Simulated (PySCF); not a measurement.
# Two runs on C₆H₁₂O

System: C₆H₁₂O.
Method of run A: GIAO PBE0/STO-3G NMR shielding, non-relativistic, gas phase (PySCF 2.14.0).

The geometry comes from this level: PBE0-D3(BJ)/def2-SVP. Text and figures count atoms from 1; the logs count them from 0 in places.

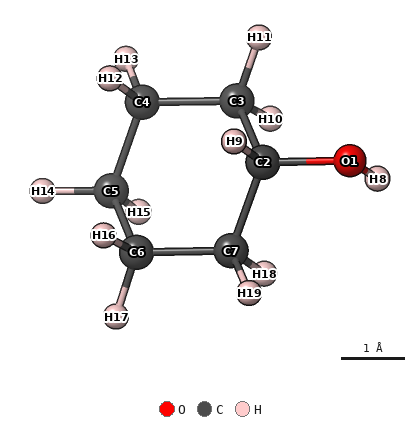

**Figure 1.** The input geometry (ball-and-stick view, seen at a tilt; atoms are numbered from 1 in the order of the input). Bond lengths as drawn: C–C 1.53 Å, C–H 1.10 to 1.11 Å, C–O 1.41 Å and H–O 0.96 Å.

**The input, run A**
```
{"job": {"kind": "nmr", "xc": "PBE0", "basis": "STO-3G", "pop": true}, "charge": 0, "multiplicity": 1}
O      2.433596     0.761426    -0.032958
C      1.124143     0.357475     0.280443
C      0.075183     1.246787    -0.379966
C     -1.345117     0.813998    -0.030858
C     -1.579448    -0.654559    -0.371115
C     -0.538949    -1.549400     0.295192
C      0.879364    -1.110549    -0.054768
H      2.544429     0.668413    -0.985838
H      1.039432     0.479640     1.375536
H      0.217635     1.190136    -1.476669
H      0.259284     2.294106    -0.093097
H     -1.514263     0.967229     1.050325
H     -2.077255     1.453768    -0.548962
H     -2.595920    -0.960512    -0.075633
H     -1.522026    -0.786167    -1.466982
H     -0.671097    -1.504470     1.391352
H     -0.693936    -2.602499     0.011185
H      1.049711    -1.248871    -1.140155
H      1.630744    -1.727983     0.462278
```

The first line tells a small driver script what to run in PySCF; the rest is the geometry in Å.

Hardware: 1 CPU thread, shared host.

**Output (run A)**
```
coarse grid: 15048 points
cycle   1  E = -306.8793141792  dE =  8.535e-01  |g| = 4.494e-01  |ddm| = 5.267e+00
cycle   2  E = -306.9052974616  dE = -2.598e-02  |g| = 3.791e-01  |ddm| = 1.138e+00
cycle   3  E = -306.9484146240  dE = -4.312e-02  |g| = 3.492e-02  |ddm| = 5.187e-01
cycle   4  E = -306.9487649434  dE = -3.503e-04  |g| = 1.030e-02  |ddm| = 5.937e-02
cycle   5  E = -306.9487981873  dE = -3.324e-05  |g| = 1.025e-03  |ddm| = 1.475e-02
cycle   6  E = -306.9487985028  dE = -3.155e-07  |g| = 2.144e-04  |ddm| = 1.654e-03
final grid: 142920 points
cycle   7  E = -306.9162649753  dE = -8.240e-06  |g| = 5.137e-03  |ddm| = 1.636e-02
cycle   8  E = -306.9162662922  dE = -1.317e-06  |g| = 4.716e-03  |ddm| = 1.283e-02
cycle   9  E = -306.9162730297  dE = -6.738e-06  |g| = 1.825e-04  |ddm| = 6.202e-03
cycle  10  E = -306.9162730400  dE = -1.026e-08  |g| = 2.110e-05  |ddm| = 2.630e-04
cycle  11  E = -306.9162730401  dE = -1.435e-10  |g| = 6.129e-06  |ddm| = 3.781e-05
converged SCF energy = -306.9162730401

GIAO shielding tensors (ppm)
atom      isotropic    diamagn.    paramagn.     s11        s22        s33       span
  0 O      332.171     372.351     -40.180    298.373    310.932    387.208     88.834
  1 C      177.647     247.089     -69.442    154.889    168.560    209.492     54.603
  2 C      205.868     244.904     -39.037    198.638    203.550    215.415     16.777
  3 C      208.337     243.160     -34.823    199.587    209.488    215.934     16.347
  4 C      208.580     242.705     -34.125    203.141    208.224    214.375     11.234
  5 C      208.334     242.886     -34.552    199.581    209.484    215.936     16.356
  6 C      205.877     244.649     -38.772    198.653    203.569    215.410     16.757
  7 H       35.427      30.629       4.798     27.042     33.920     45.319     18.277
  8 H       30.792      32.244      -1.452     26.753     28.711     36.912     10.160
  9 H       32.434      32.876      -0.442     28.218     29.793     39.289     11.071
 10 H       31.408      30.636       0.772     25.273     28.677     40.274     15.002
 11 H       31.930      31.625       0.305     27.421     28.397     39.973     12.552
 12 H       31.657      29.773       1.884     25.599     28.233     41.140     15.542
 13 H       31.731      29.329       2.402     25.820     28.224     41.150     15.330
 14 H       32.100      31.384       0.716     27.918     28.422     39.961     12.043
 15 H       31.931      31.456       0.474     27.422     28.398     39.972     12.550
 16 H       31.658      29.520       2.138     25.599     28.234     41.141     15.542
 17 H       32.433      32.699      -0.267     28.216     29.791     39.292     11.076
 18 H       31.408      30.388       1.020     25.272     28.674     40.276     15.004
```

For run B the input was changed thus:
```diff
-"basis": "STO-3G"
+"basis": "6-31G*"
```

Predict how the results change.

The total energy of run B is 2387.2 kcal/mol lower, which measures the change of settings and not a stability. The HOMO goes from −3.93 to −7.20 eV. The LUMO goes from 9.13 to 2.57 eV. The dipole moment goes from 1.41 to 1.68 D. Of all shieldings, the largest change is that of O1, by −62.6 ppm. The SCF takes 12 iterations against 11. The basis functions go from 47 to 122.

**Output (run B)**
```
coarse grid: 15048 points
cycle   1  E = -310.6851692629  dE =  7.809e-01  |g| = 6.640e-01  |ddm| = 3.691e+00
cycle   2  E = -310.6437708491  dE =  4.140e-02  |g| = 8.265e-01  |ddm| = 1.399e+00
cycle   3  E = -310.7811115238  dE = -1.373e-01  |g| = 6.256e-02  |ddm| = 8.126e-01
cycle   4  E = -310.7816913108  dE = -5.798e-04  |g| = 3.361e-02  |ddm| = 8.144e-02
cycle   5  E = -310.7819512803  dE = -2.600e-04  |g| = 5.411e-03  |ddm| = 3.797e-02
cycle   6  E = -310.7819578818  dE = -6.602e-06  |g| = 8.558e-04  |ddm| = 6.774e-03
final grid: 142920 points
cycle   7  E = -310.7204477723  dE = -4.248e-05  |g| = 9.531e-03  |ddm| = 2.997e-02
cycle   8  E = -310.7204314944  dE =  1.628e-05  |g| = 1.295e-02  |ddm| = 2.160e-02
cycle   9  E = -310.7204700762  dE = -3.858e-05  |g| = 1.002e-03  |ddm| = 1.246e-02
cycle  10  E = -310.7204702698  dE = -1.936e-07  |g| = 2.813e-04  |ddm| = 1.147e-03
cycle  11  E = -310.7204702854  dE = -1.561e-08  |g| = 4.419e-05  |ddm| = 2.918e-04
cycle  12  E = -310.7204702858  dE = -4.445e-10  |g| = 6.120e-06  |ddm| = 5.494e-05
converged SCF energy = -310.7204702858

GIAO shielding tensors (ppm)
atom      isotropic    diamagn.    paramagn.     s11        s22        s33       span
  0 O      269.545     388.244    -118.699    240.202    265.051    303.384     63.182
  1 C      128.190     239.438    -111.248    104.672    117.474    162.424     57.752
  2 C      157.251     244.657     -87.406    146.707    155.250    169.794     23.087
  3 C      168.858     242.748     -73.890    163.949    166.702    175.924     11.975
  4 C      168.552     242.230     -73.678    164.740    168.902    172.015      7.275
  5 C      168.856     242.656     -73.800    163.942    166.703    175.922     11.981
  6 C      157.275     244.639     -87.364    146.747    155.283    169.797     23.050
  7 H       32.908      29.424       3.484     25.405     30.910     42.409     17.004
  8 H       28.498      29.344      -0.845     25.226     28.939     31.330      6.104
  9 H       31.147      30.786       0.361     28.303     30.153     34.985      6.682
 10 H       29.940      29.497       0.443     25.864     28.717     35.239      9.375
 11 H       30.562      29.540       1.022     26.788     28.821     36.077      9.289
 12 H       30.311      28.895       1.416     25.401     28.499     37.034     11.633
 13 H       30.466      28.807       1.658     25.953     28.468     36.975     11.022
 14 H       30.812      29.549       1.263     27.327     28.846     36.263      8.936
 15 H       30.562      29.456       1.106     26.789     28.822     36.076      9.287
 16 H       30.312      28.801       1.511     25.401     28.500     37.035     11.633
 17 H       31.146      30.716       0.430     28.301     30.150     34.988      6.688
 18 H       29.939      29.426       0.513     25.863     28.714     35.242      9.379
```

**The two runs side by side**

| quantity | run A | run B |
| --- | --- | --- |
| outcome | converged | converged |
| total energy (hartree) | −306.916273 | −310.720470 |
| HOMO (eV) | −3.93 | −7.20 |
| LUMO (eV) | 9.13 | 2.57 |
| dipole moment (D) | 1.41 | 1.68 |
| shielding of O1 (ppm) | 332.2 | 269.5 |
| shielding of C2 (ppm) | 177.6 | 128.2 |
| shielding of C3 (ppm) | 205.9 | 157.3 |
| shielding of C4 (ppm) | 208.3 | 168.9 |
| shielding of C5 (ppm) | 208.6 | 168.6 |
| shielding of C6 (ppm) | 208.3 | 168.9 |
| shielding of C7 (ppm) | 205.9 | 157.3 |
| SCF iterations | 11 | 12 |
| basis functions | 47 | 122 |
| wall time (shared host) | 5.1 s | 15 s |
